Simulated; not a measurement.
**Single-point calculation, with input and output: Nd**

Nd (P6₃/mmc, 4 atoms in the cell), computed with DFT, PBEsol, plane waves (420 eV) with PAW, scalar-relativistic, spin-polarised.

It belongs to a series of runs on one base structure; here: volume × 0.88. Figures and captions count atoms from 1; the log counts them from 0 in places.

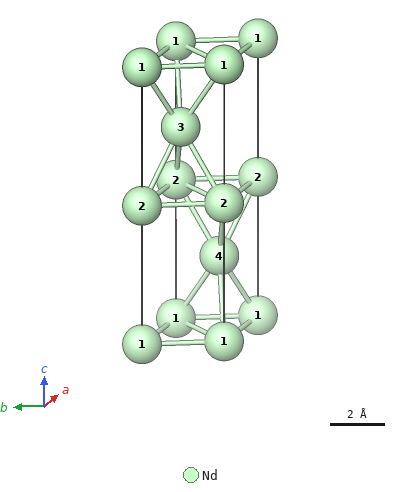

Fig. 1: The input geometry (ball-and-stick view of the cell of the calculation, seen at an oblique angle; atoms are numbered from 1 in the order of the input).

Input:
```yaml
crystal:
  lattice:
    - [3.0760377194, 0.0, 0.0]
    - [-1.5380188597, 2.663926808, 0.0]
    - [0.0, 0.0, 11.0189316036]
  atoms:
    - { symbol: Nd, position: [0.0, 0.0, 1.0], spin: 3.43 }
    - { symbol: Nd, position: [0.0, 0.0, 0.5], spin: 3.43 }
    - { symbol: Nd, position: [0.3333333333, 0.6666666667, 0.75], spin: -3.433 }
    - { symbol: Nd, position: [0.6666666667, 0.3333333333, 0.25], spin: -3.433 }
hamiltonian:
  xc: pbesol
  pseudopotentials:
    kind: paw
    paw:
      Nd: "pseudopotentials/Nd.paw"
basis:
  ecutwfc: 420
  fft_grid_basis: typed
kpoints:
  mp_grid: { grid: [15, 15, 4], shift: [0, 0, 0] }
magnetization:
  spin_polarized: true
scf:
  occupations: { method: fermi_dirac, width: 0.05 }
output:
  stress: true
```

Hardware: 4 threads of an Arm (aarch64) CPU, shared host.

Output:
```
Warning: [file] the record states the generating functional pbe (its physics header spells it `PBE`), which answers neither for hamiltonian.xc's functional nor for the pbesol family's — results may be inconsistent (PPs are generated against a specific XC)
band count auto-derived: 59 (N_el = 56.0; filled up to band 28; 42 by the electrons, moments and atoms)
Engine: dft, aarch64-unknown-linux-gnu
Pseudopotentials: kind: paw
Pseudopotential: Nd, paw, valence charge 14, recommended cutoff 420 eV (normal), [file]
Functional definition: PBEsol
  exchange = pbesol_x
  correlation = pbesol_c
Crystal: 4 atoms, lattice volume = 90.293 Å³
Basis set: ecut = 420 eV, 1729 PW (Γ)
Bands: 59, of which v1, the nominal top of the filled ones, is band 28 counted from 1 (27 counted from 0)
Symmetry: 24 space group operations
Space group: P63/mmc (ITA 194), of the structure as read, at distance tolerance 4.5e-5 Å
Magnetic group: BNS 194.263 (UNI 1493), of the structure as read, at distance tolerance 4.5e-5 Å
k-points: 81 of 900
Non-local potential: Nd, projectors of the file, l = 0: 3, l = 1: 2, l = 2: 2, l = 3: 3
PAW form: soft (Blöchl's): semilocal exchange-correlation on the pseudo side does not see the compensation charge
PAW frozen core: Nd, regenerated for the run's functional, and the local potential with it (the file was generated under x = pbe(κ = 0.804, μ = 0.2195149727645171), c = pbe(β = 0.06672455060314922))
PAW one-centre angular grid: Nd, 590 points (default); XC on 64 Gauss nodes
Initial density: superposition of atomic densities (chi_scale 0.1, normalization cell)
Starting moments: Σ|m| = 13.726 μB on 4 of 4 sites
Initial wavefunctions: pseudopotential atomic-orbital guess
Functional: x = pbesol(κ = 0.804, μ = 0.12345679012345678), c = pbesol(β = 0.046)
SCF iter   1: F=—  HF=-28940.740395 eV  |F-HF|=—  |Δ(HF+E_count)|=         —  Δρ=6.01e-2 (↑5.93e-2 ↓6.01e-2)  dr2=3.91e0  dr2_m=2.03e0  M=0.031 μB ∫|m|=12.271 μB  β_m=0.30  ethr=3.10e-3  ⟨swp⟩=4.8  Hψ=30616  notcnv=0  defer=217
Mixer restart at iter 1: flushing history
preconditioner: auto → Kerker (q_TF=auto, 2.519 Å⁻¹)  [metal: Δε(μ)=0.001 eV  Ē_g=11.275 eV  σ=0.050 eV  W_gap=0.00  n_scr=26 (ndim 8)  ℏωp=27.1 eV  f_vac=0.000  D(μ)=22.18/eV (n_scr^D=472)]
spin=Collinear: Kerker preconditioning applied to the charge; magnetization (m = ρ↑ − ρ↓) channel mixes plain (no charge-response kernel on spin).
SCF iter   2: F=—  HF=-28940.686019 eV  |F-HF|=—  |Δ(HF+E_count)|=   5.44e-2  Δρ=4.05e-2 (↑4.03e-2 ↓4.05e-2)  dr2=1.14e0  dr2_m=1.09e0  M=0.021 μB ∫|m|=12.694 μB  β_m=0.47  ethr=3.10e-3  ⟨swp⟩=3.7  Hψ=18672  notcnv=0  defer=2205
SCF iter   3: F=—  HF=-28941.089915 eV  |F-HF|=—  |Δ(HF+E_count)|=   4.04e-1  Δρ=1.64e-2 (↑1.64e-2 ↓1.63e-2)  dr2=2.53e-2  dr2_m=2.11e-1  M=0.024 μB ∫|m|=13.241 μB  β_m=0.74  ethr=2.04e-3  ⟨swp⟩=3.7  Hψ=17315  notcnv=0  defer=2205
SCF iter   4: F=—  HF=-28941.451606 eV  |F-HF|=—  |Δ(HF+E_count)|=   3.62e-1  Δρ=8.27e-3 (↑8.04e-3 ↓8.27e-3)  dr2=6.85e-2  dr2_m=3.33e-2  M=0.041 μB ∫|m|=13.674 μB  β_m=0.87  ethr=4.51e-5  ⟨swp⟩=3.3  Hψ=20184  notcnv=0  defer=2208
SCF iter   5: F=—  HF=-28941.681670 eV  |F-HF|=—  |Δ(HF+E_count)|=   2.30e-1  Δρ=3.45e-3 (↑3.45e-3 ↓2.70e-3)  dr2=1.75e-2  dr2_m=3.54e-3  M=0.072 μB ∫|m|=14.034 μB  β_m=0.93  ethr=4.51e-5  ⟨swp⟩=3.0  Hψ=18855  notcnv=0  defer=2208
SCF iter   6: F=—  HF=-28941.701305 eV  |F-HF|=—  |Δ(HF+E_count)|=   1.96e-2  Δρ=1.38e-3 (↑4.15e-4 ↓1.38e-3)  dr2=1.94e-3  dr2_m=5.09e-4  M=0.070 μB ∫|m|=14.112 μB  β_m=0.80  ethr=3.13e-5  ⟨swp⟩=2.3  Hψ=18203  notcnv=0  defer=2396
SCF iter   7: F=—  HF=-28941.702984 eV  |F-HF|=—  |Δ(HF+E_count)|=   1.68e-3  Δρ=5.37e-4 (↑5.37e-4 ↓2.99e-4)  dr2=2.08e-4  dr2_m=1.08e-4  M=0.083 μB ∫|m|=14.138 μB  β_m=0.84  ethr=3.46e-6  ⟨swp⟩=2.0  Hψ=16556  notcnv=0  defer=2396
SCF iter   8: F=—  HF=-28941.703830 eV  |F-HF|=—  |Δ(HF+E_count)|=   8.46e-4  Δρ=2.64e-4 (↑2.64e-4 ↓2.51e-4)  dr2=6.09e-5  dr2_m=3.99e-5  M=0.084 μB ∫|m|=14.166 μB  β_m=0.92  ethr=3.72e-7  ⟨swp⟩=2.0  Hψ=15767  notcnv=0  defer=2396
SCF iter   9: F=—  HF=-28941.704027 eV  |F-HF|=—  |Δ(HF+E_count)|=   1.97e-4  Δρ=4.46e-5 (↑4.29e-5 ↓4.46e-5)  dr2=2.38e-6  dr2_m=8.10e-7  M=0.086 μB ∫|m|=14.189 μB  β_m=0.96  ethr=1.09e-7  ⟨swp⟩=2.9  Hψ=17775  notcnv=0  defer=2396
SCF iter  10: F=—  HF=-28941.704036 eV  |F-HF|=—  |Δ(HF+E_count)|=   9.53e-6  Δρ=9.20e-6 (↑9.08e-6 ↓9.20e-6)  dr2=8.69e-8  dr2_m=3.88e-8  M=0.086 μB ∫|m|=14.188 μB  β_m=0.98  ethr=4.25e-9  ⟨swp⟩=2.0  Hψ=15099  notcnv=0  defer=2396
SCF iter  11: F=—  HF=-28941.704037 eV  |F-HF|=—  |Δ(HF+E_count)|=   1.79e-7  Δρ=5.68e-6 (↑5.68e-6 ↓3.57e-6)  dr2=2.84e-8  dr2_m=1.06e-8  M=0.086 μB ∫|m|=14.187 μB  β_m=0.99  ethr=1.55e-10  ⟨swp⟩=3.3  Hψ=16409  notcnv=0  defer=2396
SCF iter  12: F=—  HF=-28941.704037 eV  |F-HF|=—  |Δ(HF+E_count)|=   8.68e-8  Δρ=3.14e-6 (↑3.14e-6 ↓1.39e-6)  dr2=9.08e-9  dr2_m=2.49e-9  M=0.086 μB ∫|m|=14.187 μB  β_m=0.99  ethr=5.07e-11  ⟨swp⟩=2.0  Hψ=14564  notcnv=0  defer=2396
SCF iter  13: F=—  HF=-28941.704037 eV  |F-HF|=—  |Δ(HF+E_count)|=   1.94e-8  Δρ=3.50e-7 (↑3.50e-7 ↓1.05e-7)  dr2=1.24e-10  dr2_m=2.61e-11  M=0.086 μB ∫|m|=14.187 μB  β_m=1.00  ethr=1.62e-11  ⟨swp⟩=2.0  Hψ=14791  notcnv=0  defer=2396
SCF iter  14: F=-28941.704037 eV  HF=-28941.704037 eV  |F-HF|=8.57e-9  |Δ(HF+E_count)|=  4.11e-10  Δρ=2.43e-6 (↑7.99e-7 ↓2.43e-6)  dr2=8.33e-9  dr2_m=1.33e-9  M=0.086 μB ∫|m|=14.187 μB  ethr=1.00e-12  ⟨swp⟩=1.1  Hψ=23201  notcnv=0
SCF 1 converged in 14 iterations: F = -28941.704037 eV  dr2 = 8.33e-9
  greatest PAW one-centre occupation: 0.989 electrons in one spin orbital (limit 2), on the Nd atom at site 1 (counted from 0), in its partial waves of l = 0
Symmetry: 12 space group operations
k-points: 100 of 900
Initial density: read from a saved state, or passed on in memory by an earlier SCF of this step, an earlier step, the calling program or the single point that the run made first
Starting moments: Σ|m| = 13.726 μB on 4 of 4 sites; this step starts from the density that it was given
Initial wavefunctions: those read from a saved state, or passed on in memory by an earlier step or the calling program
iter 1 solved again at ethr=1.49e-11 eV; its pass at ethr=1.79e-6 eV (dr2=8.33e-9 eV) is discarded
SCF iter   1: F=—  HF=-28941.704037 eV  |F-HF|=—  |Δ(HF+E_count)|=         —  Δρ=2.44e-6 (↑8.00e-7 ↓2.44e-6)  dr2=8.33e-9  dr2_m=1.33e-9  M=0.086 μB ∫|m|=14.187 μB  ethr=1.49e-11  ⟨swp⟩=1.0  Hψ=53140  notcnv=0
preconditioner: auto → Kerker (q_TF=auto, 2.519 Å⁻¹)  [metal: Δε(μ)=0.004 eV  Ē_g=11.358 eV  σ=0.050 eV  W_gap=0.02  n_scr=26 (ndim 8)  ℏωp=27.1 eV  f_vac=0.000  D(μ)=24.74/eV (n_scr^D=534)]
spin=Collinear: Kerker preconditioning applied to the charge; magnetization (m = ρ↑ − ρ↓) channel mixes plain (no charge-response kernel on spin).
SCF iter   2: F=—  HF=-28941.713405 eV  |F-HF|=—  |Δ(HF+E_count)|=   9.37e-3  Δρ=1.18e-3 (↑9.85e-4 ↓1.18e-3)  dr2=3.10e-3  dr2_m=4.53e-4  M=0.040 μB ∫|m|=14.154 μB  ethr=1.79e-6  ⟨swp⟩=1.0  Hψ=41090  notcnv=0
SCF iter   3: F=—  HF=-28941.713626 eV  |F-HF|=—  |Δ(HF+E_count)|=   2.21e-4  Δρ=8.62e-4 (↑8.62e-4 ↓8.48e-4)  dr2=3.09e-3  dr2_m=2.71e-4  M=0.055 μB ∫|m|=14.149 μB  ethr=1.79e-6  ⟨swp⟩=1.0  Hψ=24400  notcnv=0
SCF iter   4: F=—  HF=-28941.713580 eV  |F-HF|=—  |Δ(HF+E_count)|=   4.60e-5  Δρ=5.25e-5 (↑4.66e-5 ↓5.25e-5)  dr2=8.16e-6  dr2_m=9.83e-7  M=0.083 μB ∫|m|=14.148 μB  ethr=1.79e-6  ⟨swp⟩=1.0  Hψ=24400  notcnv=0
SCF iter   5: F=—  HF=-28941.713580 eV  |F-HF|=—  |Δ(HF+E_count)|=   3.02e-8  Δρ=8.75e-6 (↑8.75e-6 ↓2.49e-6)  dr2=1.17e-7  dr2_m=1.65e-8  M=0.082 μB ∫|m|=14.148 μB  ethr=2.17e-8  ⟨swp⟩=1.0  Hψ=24400  notcnv=0
SCF iter   6: F=-28941.713580 eV  HF=-28941.713580 eV  |F-HF|=1.82e-10  |Δ(HF+E_count)|=   4.15e-9  Δρ=4.87e-7 (↑4.87e-7 ↓4.09e-7)  dr2=2.80e-10  dr2_m=1.02e-10  M=0.082 μB ∫|m|=14.148 μB  ethr=1.79e-10  ⟨swp⟩=1.0  Hψ=24419  notcnv=0
SCF iter   7: F=-28941.713580 eV  HF=-28941.713580 eV  |F-HF|=1.93e-10  |Δ(HF+E_count)|=  3.64e-11  Δρ=4.94e-7 (↑4.94e-7 ↓4.27e-7)  dr2=2.94e-10  dr2_m=1.07e-10  M=0.082 μB ∫|m|=14.148 μB  ethr=1.00e-12  ⟨swp⟩=1.6  Hψ=33491  notcnv=0
SCF 2 converged in 7 iterations: F = -28941.713580 eV  dr2 = 2.94e-10
iter 1 solved again at ethr=1.00e-12 eV; its pass at ethr=3.10e-3 eV (dr2=3.06e-10 eV) is discarded
SCF iter   1: F=—  HF=-28941.713580 eV  |F-HF|=—  |Δ(HF+E_count)|=         —  Δρ=4.95e-7 (↑4.95e-7 ↓4.28e-7)  dr2=2.95e-10  dr2_m=1.07e-10  M=0.082 μB ∫|m|=14.148 μB  β_m=0.30  ethr=1.00e-12  ⟨swp⟩=2.1  Hψ=44304  notcnv=0
preconditioner: auto → Kerker (q_TF=auto, 2.519 Å⁻¹)  [metal: Δε(μ)=0.002 eV  Ē_g=11.337 eV  σ=0.050 eV  W_gap=0.01  n_scr=26 (ndim 8)  ℏωp=27.1 eV  f_vac=0.000  D(μ)=18.51/eV (n_scr^D=302)]
spin=Collinear: Kerker preconditioning applied to the charge; magnetization (m = ρ↑ − ρ↓) channel mixes plain (no charge-response kernel on spin).
SCF iter   2: F=-28941.713580 eV  HF=-28941.713580 eV  |F-HF|=1.78e-10  |Δ(HF+E_count)|=  1.46e-11  Δρ=3.06e-7 (↑3.06e-7 ↓1.08e-7)  dr2=1.72e-10  dr2_m=2.32e-11  M=0.082 μB ∫|m|=14.148 μB  ethr=1.00e-12  ⟨swp⟩=6.6  Hψ=33952  notcnv=0
SCF 3 converged in 2 iterations: F = -28941.713580 eV  dr2 = 1.72e-10
k-points: 117 of 900
iter 1 solved again at ethr=1.79e-10 eV; its pass at ethr=1.79e-6 eV (dr2=1.21e-7 eV) is discarded
SCF iter   1: F=—  HF=-28941.704037 eV  |F-HF|=—  |Δ(HF+E_count)|=         —  Δρ=2.44e-6 (↑7.99e-7 ↓2.44e-6)  dr2=8.34e-9  dr2_m=1.33e-9  M=0.086 μB ∫|m|=14.187 μB  ethr=1.79e-10  ⟨swp⟩=1.7  Hψ=123509  notcnv=0
spin=Collinear: Kerker preconditioning applied to the charge; magnetization (m = ρ↑ − ρ↓) channel mixes plain (no charge-response kernel on spin).
SCF iter   2: F=—  HF=-28941.708880 eV  |F-HF|=—  |Δ(HF+E_count)|=   4.84e-3  Δρ=1.41e-3 (↑1.36e-3 ↓1.41e-3)  dr2=5.55e-3  dr2_m=7.64e-4  M=0.015 μB ∫|m|=14.176 μB  ethr=1.79e-6  ⟨swp⟩=1.0  Hψ=46775  notcnv=0
SCF iter   3: F=—  HF=-28941.708927 eV  |F-HF|=—  |Δ(HF+E_count)|=   4.70e-5  Δρ=4.59e-4 (↑3.63e-4 ↓4.59e-4)  dr2=5.20e-4  dr2_m=6.98e-5  M=0.039 μB ∫|m|=14.174 μB  ethr=1.79e-6  ⟨swp⟩=1.0  Hψ=28548  notcnv=0
SCF iter   4: F=—  HF=-28941.708923 eV  |F-HF|=—  |Δ(HF+E_count)|=   3.56e-6  Δρ=2.99e-5 (↑2.18e-5 ↓2.99e-5)  dr2=1.85e-6  dr2_m=2.84e-7  M=0.049 μB ∫|m|=14.171 μB  ethr=1.43e-6  ⟨swp⟩=1.0  Hψ=28548  notcnv=0
SCF converged after 2 iterations
Stability not told: the lowest value that the SCF's own minimisation read on its close, 1.4e-1 (residual 5.8e-3), is positive but too near zero to vouch for directions that it does not look along: no lower mode is shown, and none is ruled out
Magnetization: 0.0822 μB (28.0411 up, 27.9589 down)
Absolute magnetization: 14.1483 μB (∫|ρ↑−ρ↓|, with the PAW one-centre terms)
Spin contamination: 6.3762 ħ² per cell (⟨S²⟩ above its minimum at these occupations)
Per-site moments (μB) at R_I (Å): [(3.327772784338896, 1.2688655592526075), (3.3277727843388947, 1.2688655592526075), (-3.2965700010303642, 1.2688655592526075), (-3.2965700010303647, 1.2688655592526075)]
Free energy (F): -28941.713580 eV
Harris-Foulkes:  -28941.713580 eV  (|F-HF|=1.78e-10)
Internal energy: -28941.553853 eV  (E = F + TS)
E sigma→0 (E₀):  -28941.633716 eV
Entropy (-TS):   -0.159727 eV (-39.932 meV/atom)
Fermi energy:    18.718528 eV
--- Per-component energies (eV) ---
  E_band       = 314.136606
  E_kinetic    = 1479.260094
  E_local      = -1967.573270  (includes V_loc(G=0)·N_el)
  E_nonlocal   = 196.039517
  E_hartree    = 852.685054
  E_xc         = -905.369479
  E_vxc        = -986.503515  (∫ρ·V_xc dr)
  E_paw        = -22836.981224  (= ΣΔE_a)
  E_vpaw       = -112.456671  (= ΣTr[D̂ρ^β])
  E_aug_tail   = -0.000000  (compensation charges beyond the density's cutoff)
  E_ewald      = -5761.087273
  E_core_change = 1.472728  (= ΣΔE_core)
  E_smearing   = -0.159727  (= −TS)
  E_closure    = 0.000000  (closes the sum)
  Σ components = -28941.713580   (vs F -28941.713580, Δ=0.00e0)
--- Stress (GPa, compression-positive) ---
        3.889279       0.000000      -0.000000
        0.000000       3.889279      -0.000000
        0.000000      -0.000000       3.414826
  P = ⅓ Tr σ = 3.7311 GPa (37.311 kbar)
--- Band table (eV; the first three rows and the last of 200) ---
  k-point 0 ↑: bands = ["-18.7126", "-18.6816", "-17.1931", "-17.1458", "-0.9552", "-0.0403", "1.0722", "1.9189", "1.9189", "1.9325", "1.9325", "2.2994", "3.2169", "3.2169", "3.2353", "3.2353", "15.6876", "16.8673", "16.9846", "17.6218", "18.1352", "18.2090", "18.4869", "18.5047", "18.5938", "18.5938", "18.6204", "18.6204", "18.9443", "18.9443", "18.9654", "18.9654", "19.0936", "19.0974", "19.6364", "19.7760", "19.8416", "20.1079", "20.3975", "20.4963", "20.4963", "20.6720", "20.6720", "20.6847", "20.7028", "20.7028", "20.9041", "20.9041", "21.0365", "21.2581", "21.2581", "21.3194", "21.3194", "21.6871", "21.6887", "21.9932", "21.9932", "22.0907", "22.0907"]
  k-point 1 ↑: bands = ["-18.7082", "-18.6863", "-17.1861", "-17.1526", "-0.8656", "-0.2613", "1.3366", "1.9209", "1.9209", "1.9305", "1.9305", "2.1616", "3.2196", "3.2196", "3.2326", "3.2326", "15.8762", "16.7329", "17.0395", "17.5105", "18.1288", "18.1649", "18.3986", "18.4618", "18.5976", "18.5976", "18.6164", "18.6164", "18.9473", "18.9473", "18.9622", "18.9622", "19.0922", "19.0961", "19.6448", "19.7130", "19.8802", "20.0510", "20.4394", "20.5115", "20.5115", "20.5799", "20.6197", "20.6197", "20.7424", "20.7424", "20.8636", "20.8636", "21.3226", "21.3226", "21.3671", "21.3671", "21.6485", "21.6871", "21.7024", "21.9528", "21.9528", "22.0227", "22.0227"]
  k-point 2 ↑: bands = ["-18.6974", "-18.6974", "-17.1693", "-17.1693", "-0.6128", "-0.6128", "1.7961", "1.7961", "1.9256", "1.9256", "1.9256", "1.9256", "3.2261", "3.2261", "3.2261", "3.2261", "16.3318", "16.3318", "17.2216", "17.2216", "18.1199", "18.1199", "18.4058", "18.4058", "18.6069", "18.6069", "18.6069", "18.6069", "18.9546", "18.9546", "18.9546", "18.9546", "19.0934", "19.0934", "19.6681", "19.6681", "19.9531", "19.9531", "20.5088", "20.5088", "20.5555", "20.5555", "20.5555", "20.5555", "20.7971", "20.7971", "20.7971", "20.7971", "21.4055", "21.4055", "21.4055", "21.4055", "21.6870", "21.6870", "21.9266", "21.9266", "21.9266", "21.9266", "22.6927"]
  k-point 99 ↓: bands = ["-17.9930", "-17.9930", "-16.4598", "-16.4590", "-0.6907", "-0.5724", "-0.5724", "-0.5552", "0.1629", "0.1629", "0.6823", "0.6823", "1.2620", "1.2620", "1.9329", "2.1584", "16.8982", "16.8982", "17.4683", "18.1001", "18.1001", "18.1547", "18.2055", "18.2055", "18.5062", "18.5870", "18.6989", "18.6989", "18.9203", "18.9203", "19.2534", "19.2534", "19.3054", "19.3054", "19.5655", "19.8261", "20.1750", "20.1750", "20.3878", "20.6161", "20.6272", "20.6913", "20.6913", "20.7256", "20.8130", "20.8130", "21.0489", "21.0489", "21.0694", "21.0703", "21.3767", "21.3767", "21.4890", "21.8864", "22.1009", "22.1009", "23.2485", "23.2485", "24.2623"]
```

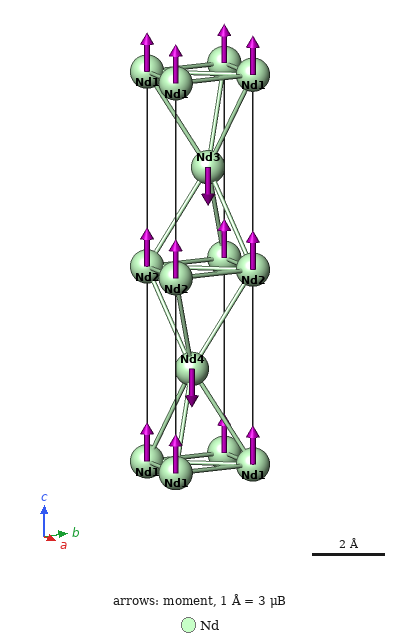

Fig. 2: Magnetic moments of the sites as pink arrows (ball-and-stick view of the cell of the calculation, seen slightly off an axis; atoms are numbered from 1 in the order of the input); small moments hardly show. The run is collinear, so the axis drawn is arbitrary. Site moments: Nd1, Nd2 (3.33 μB); Nd3, Nd4 (−3.30 μB). They are counted near the atoms and needn't add up to the moment of the cell.

Summary:

| quantity | value |
| --- | --- |
| outcome | converged |
| space group (tolerance 0.01 Å) | P6₃/mmc (194) |
| electrons treated | 56 |
| free energy | −28941.7136 eV |
| Fermi energy | 18.719 eV |
| net moment of the cell | 0.08 μB |
| integrated absolute moment | 14.15 μB |
| pressure | 3.73 GPa |
| wall time | 6.2 min (CPU time 24 min) |
| peak memory | 3.2 GiB |

The electronic state found may not be the lowest one. Warnings of the run: the PAW datasets were made with another functional; the state was not tested for a lower one.
